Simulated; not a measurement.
# AlHfNH7ClO3: geometry relaxation (part 1 of 2)

- system: AlHfNH7ClO3
- method: RKS PBE/def2-SVP

The run did not end well. The input holds or restrains some coordinates. It belongs to a series of runs on one base structure; here: pulled along the bonds that form and break, towards end A.

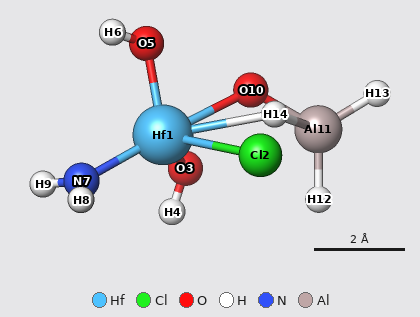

**Figure 1.** The structure as given in the input (ball-and-stick view, seen at a tilt; atoms are numbered from 1 in the order of the input). Sticks mark near contacts.

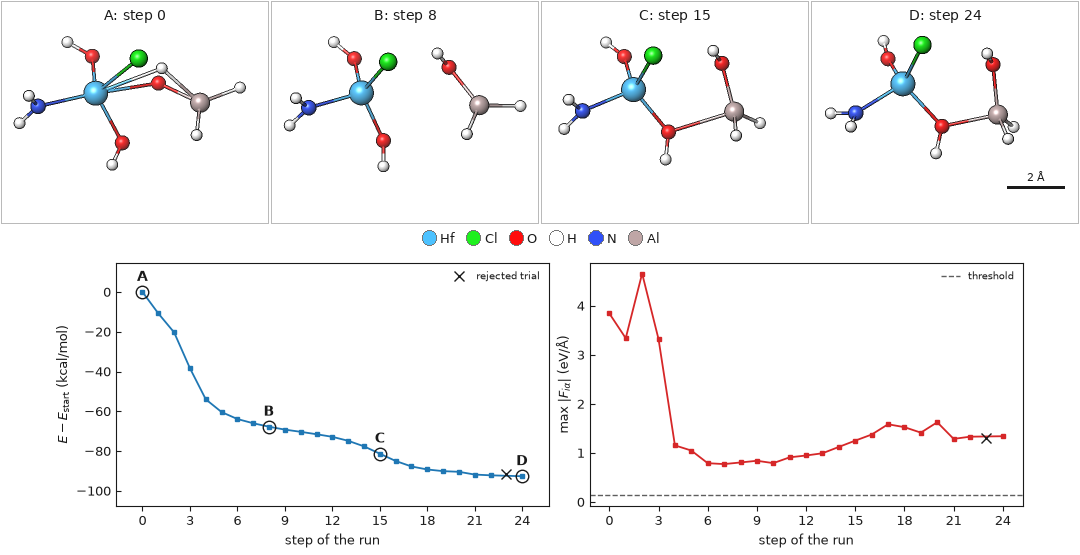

**Figure 2.** Frames of the restrained relaxation (ball-and-stick view, seen at a tilt) above the curves, on which the letters mark them (the first geometry is step 0 here and step 1 in the log).

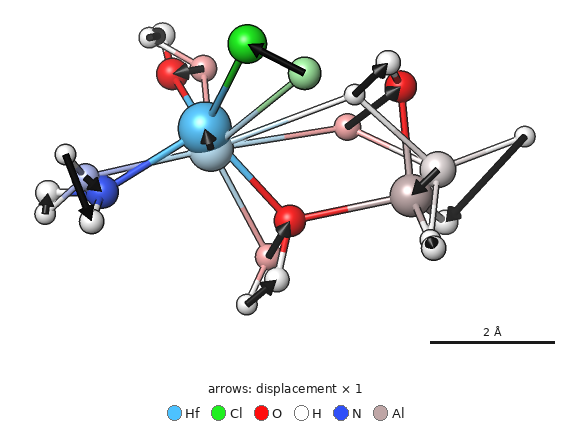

**Figure 3.** Start (faint) and end (solid) with the displacements as black arrows, at true length (ball-and-stick view, seen at a tilt). The two geometries are laid on each other by the best rigid fit. The relaxation stopped without meeting its thresholds, so the last structure isn't shown to be converged. The energy falls by 92.7 kcal/mol in 24 geometry steps. The largest force component goes from 3.8 to 1.3 eV/Å. The line search rejected the trial step at point 23 (counted from 0) and went back. The atom that moves furthest after the best rigid fit is H13 (2.17 Å). Largest moves by element: H 2.17 Å, O 1.37 Å, Cl 1.04 Å, Al 0.60 Å, Hf 0.38 Å, N 0.37 Å. Among the contacts that change: O3–Al11 3.134 → 2.011 Å, Hf1–O10 2.370 → 3.248 Å, Hf1–H14 2.546 → 3.256 Å, Al11–H14 1.905 → 2.415 Å. New bonds form: O10–H14 (1.43 → 0.99 Å), O3–Al11 (3.13 → 2.01 Å). Bonds break: Hf1–O10 (2.37 → 3.25 Å). Among the angles that change: Hf1–O5–H6 109.5° → 166.4°, Hf1–O3–H4 109.5° → 124.9°, H8–N7–H9 120.0° → 108.3°. (Atoms are counted from 1 in the order of the input.)

These pictures come from the run below.

### Input file
```yaml
crystal:
  periodic: [false, false, false]
  atoms:
    - { symbol: Hf, position_ang: [0.0, 0.0, 0.0] }
    - { symbol: Cl, position_ang: [0.0, 0.0, 2.87] }
    - { symbol: O, position_ang: [1.952, 0.0, -0.6893] }
    - { symbol: H, position_ang: [2.2684, -0.9521, -0.806] }
    - { symbol: O, position_ang: [-0.975, 1.6891, -0.6893] }
    - { symbol: H, position_ang: [-1.9328, 1.4584, -0.9117] }
    - { symbol: "N", position_ang: [-1.0409, -1.8034, -0.7359] }
    - { symbol: H, position_ang: [-1.5759, -2.4197, -0.0595] }
    - { symbol: H, position_ang: [-1.0055, -2.0526, -1.7656] }
    - { symbol: O, position_ang: [1.2429, 1.8744, 0.7473] }
    - { symbol: Al, position_ang: [2.6974, 1.793, 1.7702] }
    - { symbol: H, position_ang: [3.4151, 0.4269, 1.9983] }
    - { symbol: H, position_ang: [3.2545, 3.0879, 2.4385] }
    - { symbol: H, position_ang: [0.8691, 1.3107, 2.002] }
basis:
  gaussian: { orbitals: def2-SVP }
hamiltonian:
  xc: pbe
relax:
  f_tol: 0.15
  max_steps: 25
  restrain:
    - { distance: [0, 9], at: 3.27, k: 30.0 }
    - { distance: [13, 1], at: 2.57, k: 30.0 }
    - { distance: [0, 1], at: 2.52, k: 30.0 }
    - { distance: [13, 9], at: 1.01, k: 30.0 }
```

Launch command:
```bash
dft run input.yaml --threads 4 --pin off --max-ram 5120MiB --backend cpu --events-out ev --progress --plain --runs-dir out
```

### What the program printed
```
The last accepted step is kept in [file] (removed where the run ends without a failure and the disk answers)
Engine: dft, aarch64-unknown-linux-gnu
Functional definition: PBE
  parameter kappa = 0.804
  parameter beta = 0.06672455060314922
  exchange = pbe_x(kappa = kappa, mu = beta*pi^2/3)
  correlation = pbe_c(beta = beta)
1709 factors; their error is unknown
mean field evaluation 1: about -28118.6651 eV, gradient 1.2e2 eV
mean field evaluation 2: about -27629.2360 eV, gradient 4.0e2 eV
mean field evaluation 4: about -28022.0622 eV, gradient 1.8e2 eV
mean field evaluation 8: about -28147.5128 eV, gradient 3.3e-1 eV
mean field -28147.51294627 eV, -1034.4020217060 hartree, gradient 2.0e-5 eV, S^2 0.000000; 0 other end points of the search recorded, 0 dependent functions left out
the calculation of the forces begins
reference -28147.51303201 eV, -1034.4020248569 hartree; 40, 40 occupied and 119, 119 virtual orbitals, 1709 factors
relax step   1: F+E_penalty+E_count = -28147.51294627 eV  Δ(F+E_penalty+E_count) = +0.000e0 eV  max|allowed force component| = 3.844e0 eV/Å  E_restraint = 25.55651680 eV  max|allowed force component, restraints' pulls added| = 2.439e1 eV/Å  Δτ_max = 0.0000 Å  (49 SCF iters, accepted)
  distance Hf 0 - O 9 = 2.3699 Å
  distance H 13 - Cl 1 = 1.7963 Å
  distance Hf 0 - Cl 1 = 2.8700 Å
  distance H 13 - O 9 = 1.4254 Å
these checks for a lower state are left out or cut short: starts, cluster_reference, orbital_swaps, neighbouring_geometries, increment
1709 factors; their error is unknown
mean field evaluation 16: about -28147.9802 eV, gradient 4.7e-1 eV
mean field -28147.98066192 eV, -1034.4192099392 hartree, gradient 8.3e-6 eV, S^2 0.000000; 0 other end points of the search recorded, 0 dependent functions left out
[... from here on the field's lines of each further geometry are left out, up to the last ...]
relax step   2: F+E_penalty+E_count = -28147.98066192 eV  Δ(F+E_penalty+E_count) = -4.677e-1 eV  max|allowed force component| = 3.340e0 eV/Å  E_restraint = 11.02130098 eV  max|allowed force component, restraints' pulls added| = 1.530e1 eV/Å  Δτ_max = 0.1949 Å  (37 SCF iters, accepted)
relax step   3: F+E_penalty+E_count = -28148.39475742 eV  Δ(F+E_penalty+E_count) = -4.141e-1 eV  max|allowed force component| = 4.657e0 eV/Å  E_restraint = 3.23385757 eV  max|allowed force component, restraints' pulls added| = 7.614e0 eV/Å  Δτ_max = 0.1912 Å  (36 SCF iters, accepted)
relax step   4: F+E_penalty+E_count = -28149.17637118 eV  Δ(F+E_penalty+E_count) = -7.816e-1 eV  max|allowed force component| = 3.322e0 eV/Å  E_restraint = 0.46347659 eV  max|allowed force component, restraints' pulls added| = 3.755e0 eV/Å  Δτ_max = 0.1948 Å  (38 SCF iters, accepted)
relax step   5: F+E_penalty+E_count = -28149.85358564 eV  Δ(F+E_penalty+E_count) = -6.772e-1 eV  max|allowed force component| = 1.154e0 eV/Å  E_restraint = 0.02664834 eV  max|allowed force component, restraints' pulls added| = 1.379e0 eV/Å  Δτ_max = 0.1949 Å  (37 SCF iters, accepted)
relax step   6: F+E_penalty+E_count = -28150.13170438 eV  Δ(F+E_penalty+E_count) = -2.781e-1 eV  max|allowed force component| = 1.050e0 eV/Å  E_restraint = 0.01740116 eV  max|allowed force component, restraints' pulls added| = 8.288e-1 eV/Å  Δτ_max = 0.1949 Å  (32 SCF iters, accepted)
relax step   7: F+E_penalty+E_count = -28150.28342724 eV  Δ(F+E_penalty+E_count) = -1.517e-1 eV  max|allowed force component| = 7.915e-1 eV/Å  E_restraint = 0.01466008 eV  max|allowed force component, restraints' pulls added| = 5.726e-1 eV/Å  Δτ_max = 0.1810 Å  (37 SCF iters, accepted)
relax step   8: F+E_penalty+E_count = -28150.37560297 eV  Δ(F+E_penalty+E_count) = -9.218e-2 eV  max|allowed force component| = 7.733e-1 eV/Å  E_restraint = 0.01528253 eV  max|allowed force component, restraints' pulls added| = 4.965e-1 eV/Å  Δτ_max = 0.1999 Å  (32 SCF iters, accepted)
relax step   9: F+E_penalty+E_count = -28150.45142306 eV  Δ(F+E_penalty+E_count) = -7.582e-2 eV  max|allowed force component| = 8.063e-1 eV/Å  E_restraint = 0.01261123 eV  max|allowed force component, restraints' pulls added| = 4.598e-1 eV/Å  Δτ_max = 0.1951 Å  (37 SCF iters, accepted)
relax step  10: F+E_penalty+E_count = -28150.51408752 eV  Δ(F+E_penalty+E_count) = -6.266e-2 eV  max|allowed force component| = 8.409e-1 eV/Å  E_restraint = 0.01460262 eV  max|allowed force component, restraints' pulls added| = 2.721e-1 eV/Å  Δτ_max = 0.2000 Å  (31 SCF iters, accepted)
relax step  11: F+E_penalty+E_count = -28150.56220614 eV  Δ(F+E_penalty+E_count) = -4.812e-2 eV  max|allowed force component| = 7.927e-1 eV/Å  E_restraint = 0.01487318 eV  max|allowed force component, restraints' pulls added| = 2.255e-1 eV/Å  Δτ_max = 0.1947 Å  (31 SCF iters, accepted)
relax step  12: F+E_penalty+E_count = -28150.61490575 eV  Δ(F+E_penalty+E_count) = -5.270e-2 eV  max|allowed force component| = 9.114e-1 eV/Å  E_restraint = 0.01572607 eV  max|allowed force component, restraints' pulls added| = 2.609e-1 eV/Å  Δτ_max = 0.1953 Å  (31 SCF iters, accepted)
relax step  13: F+E_penalty+E_count = -28150.67145330 eV  Δ(F+E_penalty+E_count) = -5.655e-2 eV  max|allowed force component| = 9.484e-1 eV/Å  E_restraint = 0.01644354 eV  max|allowed force component, restraints' pulls added| = 2.572e-1 eV/Å  Δτ_max = 0.1920 Å  (32 SCF iters, accepted)
relax step  14: F+E_penalty+E_count = -28150.75786720 eV  Δ(F+E_penalty+E_count) = -8.641e-2 eV  max|allowed force component| = 9.940e-1 eV/Å  E_restraint = 0.01846491 eV  max|allowed force component, restraints' pulls added| = 2.496e-1 eV/Å  Δτ_max = 0.1957 Å  (38 SCF iters, accepted)
relax step  15: F+E_penalty+E_count = -28150.87876574 eV  Δ(F+E_penalty+E_count) = -1.209e-1 eV  max|allowed force component| = 1.123e0 eV/Å  E_restraint = 0.02157904 eV  max|allowed force component, restraints' pulls added| = 3.632e-1 eV/Å  Δτ_max = 0.1958 Å  (38 SCF iters, accepted)
relax step  16: F+E_penalty+E_count = -28151.03858206 eV  Δ(F+E_penalty+E_count) = -1.598e-1 eV  max|allowed force component| = 1.252e0 eV/Å  E_restraint = 0.02517043 eV  max|allowed force component, restraints' pulls added| = 4.108e-1 eV/Å  Δτ_max = 0.1954 Å  (38 SCF iters, accepted)
relax step  17: F+E_penalty+E_count = -28151.19742986 eV  Δ(F+E_penalty+E_count) = -1.588e-1 eV  max|allowed force component| = 1.376e0 eV/Å  E_restraint = 0.02976263 eV  max|allowed force component, restraints' pulls added| = 3.187e-1 eV/Å  Δτ_max = 0.1966 Å  (38 SCF iters, accepted)
relax step  18: F+E_penalty+E_count = -28151.31757524 eV  Δ(F+E_penalty+E_count) = -1.201e-1 eV  max|allowed force component| = 1.585e0 eV/Å  E_restraint = 0.04035380 eV  max|allowed force component, restraints' pulls added| = 4.769e-1 eV/Å  Δτ_max = 0.1949 Å  (37 SCF iters, accepted)
relax step  19: F+E_penalty+E_count = -28151.38335335 eV  Δ(F+E_penalty+E_count) = -6.578e-2 eV  max|allowed force component| = 1.526e0 eV/Å  E_restraint = 0.03735243 eV  max|allowed force component, restraints' pulls added| = 3.843e-1 eV/Å  Δτ_max = 0.1949 Å  (37 SCF iters, accepted)
relax step  20: F+E_penalty+E_count = -28151.41959524 eV  Δ(F+E_penalty+E_count) = -3.624e-2 eV  max|allowed force component| = 1.415e0 eV/Å  E_restraint = 0.03453153 eV  max|allowed force component, restraints' pulls added| = 7.121e-1 eV/Å  Δτ_max = 0.1950 Å  (37 SCF iters, accepted)
relax step  21: F+E_penalty+E_count = -28151.43410134 eV  Δ(F+E_penalty+E_count) = -1.451e-2 eV  max|allowed force component| = 1.626e0 eV/Å  E_restraint = 0.02697964 eV  max|allowed force component, restraints' pulls added| = 9.347e-1 eV/Å  Δτ_max = 0.2000 Å  (36 SCF iters, accepted)
relax step  22: F+E_penalty+E_count = -28151.49437870 eV  Δ(F+E_penalty+E_count) = -6.028e-2 eV  max|allowed force component| = 1.287e0 eV/Å  E_restraint = 0.03268170 eV  max|allowed force component, restraints' pulls added| = 7.490e-1 eV/Å  Δτ_max = 0.1916 Å  (37 SCF iters, accepted)
relax step  23: F+E_penalty+E_count = -28151.51060845 eV  Δ(F+E_penalty+E_count) = -1.623e-2 eV  max|allowed force component| = 1.332e0 eV/Å  E_restraint = 0.03186001 eV  max|allowed force component, restraints' pulls added| = 4.917e-1 eV/Å  Δτ_max = 0.1181 Å  (31 SCF iters, accepted)
the calculation of the forces begins
reference -28151.48440633 eV, -1034.5479701711 hartree; 40, 40 occupied and 119, 119 virtual orbitals, 1709 factors
relax step  24: F+E_penalty+E_count = -28151.48432005 eV  Δ(F+E_penalty+E_count) = +2.629e-2 eV  max|allowed force component| = 1.305e0 eV/Å  E_restraint = 0.03350022 eV  max|allowed force component, restraints' pulls added| = 5.102e-1 eV/Å  Δτ_max = 0.2000 Å  (36 SCF iters, rejected (line search))
  distance Hf 0 - O 9 = 3.2472 Å
  distance H 13 - Cl 1 = 2.5774 Å
  distance Hf 0 - Cl 1 = 2.4849 Å
  distance H 13 - O 9 = 0.9894 Å
these checks for a lower state are left out or cut short: starts, cluster_reference, orbital_swaps, neighbouring_geometries, increment
1709 factors; their error is unknown
mean field evaluation 192: about -28151.5304 eV, gradient 3.7e-1 eV
mean field -28151.53079880 eV, -1034.5496750631 hartree, gradient 1.2e-5 eV, S^2 0.000000; 0 other end points of the search recorded, 0 dependent functions left out
the calculation of the forces begins
reference -28151.53088472 eV, -1034.5496782206 hartree; 40, 40 occupied and 119, 119 virtual orbitals, 1709 factors
```

Cost: the PBE/def2-SVP relaxation behind this (14 atoms in its input) lasted 72 s of wall time on 4 threads of Arm Neoverse V2, with a peak memory of 0.26 GiB. The host was shared, and the program was a development build.
